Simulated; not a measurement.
# Al (charge +10): single-point calculation

System: Al (P6₃/mmc, 4 atoms in the cell, total charge +10).
Method: DFT, PBE, plane waves, norm-conserving potentials, no spin polarisation.

Some settings of this run were made unusual or wrong on purpose.

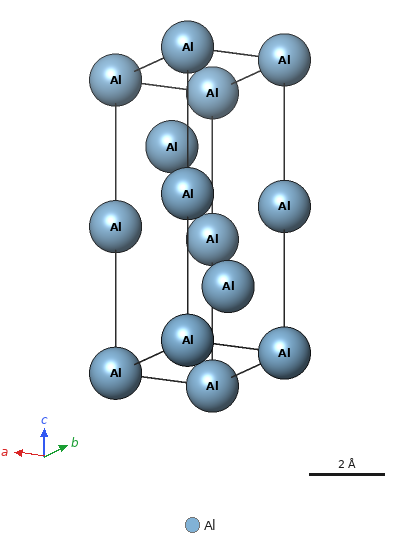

**Figure 1.** The input geometry (spheres-only view of the cell of the calculation, seen at an oblique angle).

**Input file**
```yaml
crystal:
  lattice:
    - [2.6996866148, 0.0, 0.0]
    - [-1.3498433074, 2.3379971906, 0.0]
    - [0.0, 0.0, 8.9147740104]
  atoms:
    - { symbol: Al, position: [0.0, 0.0, 0.0] }
    - { symbol: Al, position: [0.0, 0.0, 0.5] }
    - { symbol: Al, position: [0.3333333333, 0.6666666667, 0.25] }
    - { symbol: Al, position: [0.6666666667, 0.3333333333, 0.75] }
kpoints:
  mp_grid: { grid: [14, 14, 4] }
scf:
  occupations: { method: fermi_dirac, width: 0.08 }
  max_iter: 80
hamiltonian:
  xc: pbe
  pseudopotentials: { kind: nc }
output:
  forces: true
  stress: true
  eigenvalues: true
total_charge: 10
```

Machine: 1 thread of Intel Xeon (Sapphire Rapids), 192 GiB of memory available, shared host.

Command:
```bash
dft run input.yaml --threads 1 --pin off --max-ram 3072MiB --backend cpu --events-out ev --progress --plain --runs-dir out
```

**Output**
```
Engine: dft, x86_64-unknown-linux-gnu
Pseudopotentials: kind: nc
Pseudopotential: Al, nc, valence charge 3, recommended cutoff 544.227725 eV (normal), Al.nc.paw
Functional definition: PBE
  parameter kappa = 0.804
  parameter beta = 0.06672455060314922
  exchange = pbe_x(kappa = kappa, mu = beta*pi^2/3)
  correlation = pbe_c(beta = beta)
Crystal: 4 atoms, lattice volume = 56.269 Å³
Basis set: ecut = 544.227725 eV, 1605 PW (Γ), exchange–correlation on 48×48×144 points (8 copies of the dense FFT grid, shifted against one another)
Bands: 5, of which v1, the nominal top of the filled ones, is band 1 counted from 1 (0 counted from 0)
Symmetry: 24 space group operations
Space group: P63/mmc (ITA 194), of the structure as read, at distance tolerance 3.8e-5 Å
k-points: 72 of 784
Non-local potential: Al, projectors of the file, l = 0: 2, l = 1: 2, l = 2: 2
Initial density: superposition of atomic densities (chi_scale 0.1, normalization cell)
Initial wavefunctions: pseudopotential atomic-orbital guess
Functional: x = pbe(κ = 0.804, μ = 0.2195149727645171), c = pbe(β = 0.06672455060314922)
SCF iter   1: F=—  HF=-742.068400 eV  |F-HF|=—  |Δ(HF+E_count)|=         —  Δρ=2.51e-3  dr2=3.50e-3  ethr=3.10e-3  ⟨swp⟩=5.1  Hψ=3950  notcnv=0
preconditioner: auto → none  [metal: Δε(μ)=0.039 eV  Ē_g=5.437 eV  σ=0.080 eV  W_gap=0.12  n_scr=4 (ndim 8)  ℏωp=7.0 eV  f_vac=0.000  D(μ)=0.97/eV (n_scr^D=4)  sad-step TF]
SCF iter   2: F=—  HF=-742.069969 eV  |F-HF|=—  |Δ(HF+E_count)|=   1.57e-3  Δρ=1.54e-3  dr2=1.33e-3  ethr=1.75e-4  ⟨swp⟩=1.0  Hψ=936  notcnv=0
SCF iter   3: F=—  HF=-742.070793 eV  |F-HF|=—  |Δ(HF+E_count)|=   8.24e-4  Δρ=2.60e-5  dr2=7.39e-7  ethr=6.64e-5  ⟨swp⟩=1.5  Hψ=714  notcnv=0
SCF iter   4: F=—  HF=-742.070789 eV  |F-HF|=—  |Δ(HF+E_count)|=   3.81e-6  Δρ=8.15e-6  dr2=2.43e-8  ethr=5.00e-9  ⟨swp⟩=5.1  Hψ=2482  notcnv=0
SCF iter   5: F=-742.070789 eV  HF=-742.070789 eV  |F-HF|=1.10e-8  |Δ(HF+E_count)|=   9.17e-8  Δρ=2.72e-6  dr2=2.57e-9  ethr=1.22e-9  ⟨swp⟩=1.5  Hψ=1330  notcnv=0
SCF 1 converged in 5 iterations: F = -742.070789 eV  dr2 = 2.57e-9
SCF converged after 5 iterations
Free energy (F): -742.070789 eV
Harris-Foulkes:  -742.070789 eV  (|F-HF|=1.10e-8)
Internal energy: -742.051287 eV  (E = F + TS)
E sigma→0 (E₀):  -742.061038 eV
Entropy (-TS):   -0.019502 eV (-4.876 meV/atom)
Fermi energy:    4.924436 eV
--- Per-component energies (eV) ---
  E_band       = 6.833487
  E_kinetic    = 6.338997
  E_local      = 4.375118  (includes V_loc(G=0)·N_el)
  E_nonlocal   = 9.570818
  E_hartree    = 0.011702
  E_xc         = -452.239828
  E_vxc        = -13.474868  (∫ρ·V_xc dr)
  E_ewald      = -310.108094
  E_smearing   = -0.019502  (= −TS)
  E_closure    = 0.000000  (closes the sum)
  E_deformation_potential = 177.232348  (in the stress; not in F)
  Σ components = -742.070789   (vs F -742.070789, Δ=0.00e0)
--- Forces (eV/Å), atoms counted from 1 ---
  atom   1  Al     0.00000000     0.00000000     0.00000000
  atom   2  Al     0.00000000     0.00000000    -0.00000000
  atom   3  Al     0.00000000    -0.00000000     0.00000000
  atom   4  Al     0.00000000     0.00000000     0.00000000
  max |Σ_I F_I| component: 1.73e-18 eV/Å
--- Stress (GPa, compression-positive) ---
      250.861260       0.000000       0.000000
        0.000000     250.861260       0.000000
        0.000000       0.000000     247.346659
  P = ⅓ Tr σ = 249.6897 GPa (2496.897 kbar)
--- Band table (eV; the first three rows and the last of 72) ---
  k-point 0: bands = ["1.1152", "2.9581", "2.9596", "8.2072", "8.4724"]
  k-point 1: bands = ["1.2312", "2.1557", "3.9837", "6.6761", "10.2022"]
  k-point 2: bands = ["1.5788", "1.5788", "5.2251", "5.2251", "12.2489"]
  k-point 71: bands = ["9.5652", "9.5652", "9.6904", "9.6904", "11.3124"]
```

**Outcome**

```json
{"quantity": "outcome", "value": "converged"}
{"quantity": "space group (tolerance 0.01 Å)", "value": "P6₃/mmc (194)"}
{"quantity": "electrons treated", "value": "2"}
{"quantity": "free energy", "value": "−742.0708 eV"}
{"quantity": "Fermi energy", "value": "4.924 eV"}
{"quantity": "pressure", "value": "249.69 GPa"}
{"quantity": "largest force (length of the vector)", "value": "under 0.001 eV/Å"}
{"quantity": "wall time", "value": "2.9 s"}
{"quantity": "peak memory", "value": "0.33 GiB"}
```

**What went wrong**

The input was spoiled on purpose: a charge that the system can't hold (`total_charge`). The cell cannot bind or give up so many electrons; the background charge dominates. The run converged all the same; its numbers are those of the faulty input and shouldn't be used.
